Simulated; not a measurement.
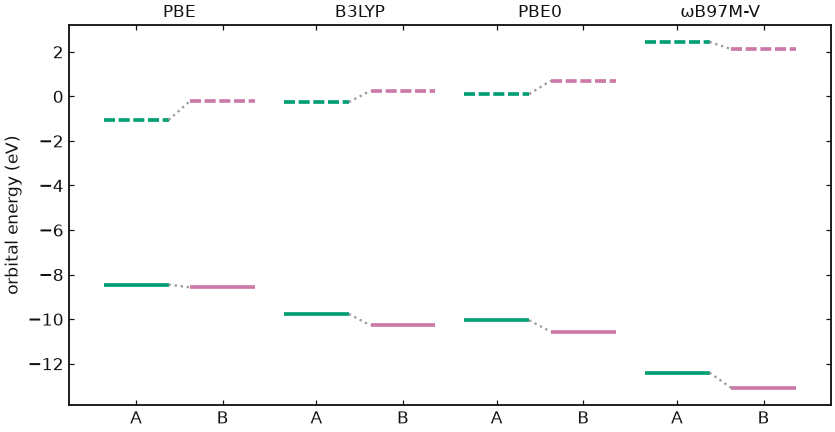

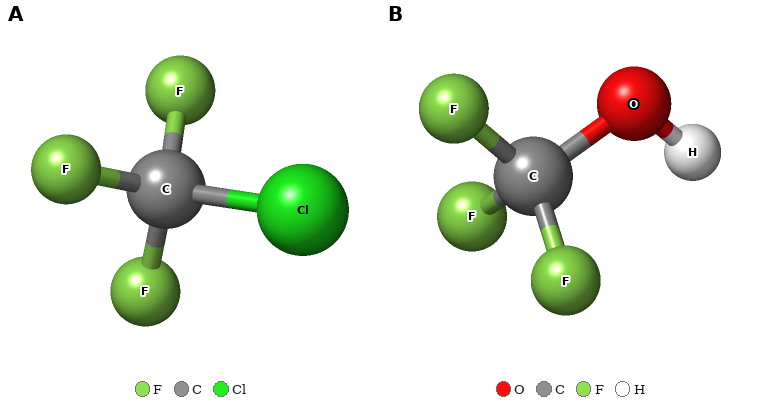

One change: A, CClF₃ (SMILES FC(F)(F)Cl), becomes B, CHF₃O (SMILES OC(F)(F)F). Cl on C is replaced by OH. HOMO (solid) and LUMO (dashed) computed in def2-TZVPP at PBE0-D4/def2-TZVP geometries, both minima by their frequencies, gas phase. Empty levels above zero depend strongly on the basis.

### What does the change do to HOMO and LUMO?

PBE: the HOMO falls by 0.12 eV, the LUMO rises by 0.86 eV, and the separation goes from 7.39 to 8.37 eV. B3LYP: the HOMO falls by 0.52 eV, the LUMO rises by 0.51 eV, and the separation goes from 9.51 to 10.54 eV. PBE0: the HOMO falls by 0.52 eV, the LUMO rises by 0.60 eV, and the separation goes from 10.15 to 11.27 eV. ωB97M-V: the HOMO falls by 0.69 eV, the LUMO falls by 0.32 eV, and the separation goes from 14.84 to 15.21 eV.

### Do the functionals agree on the effect?

Not on every direction; the HOMO shift lies between −0.69 and −0.12 eV and the LUMO shift between −0.32 and 0.86 eV, while the separations themselves differ by up to 7.5 eV between functionals.
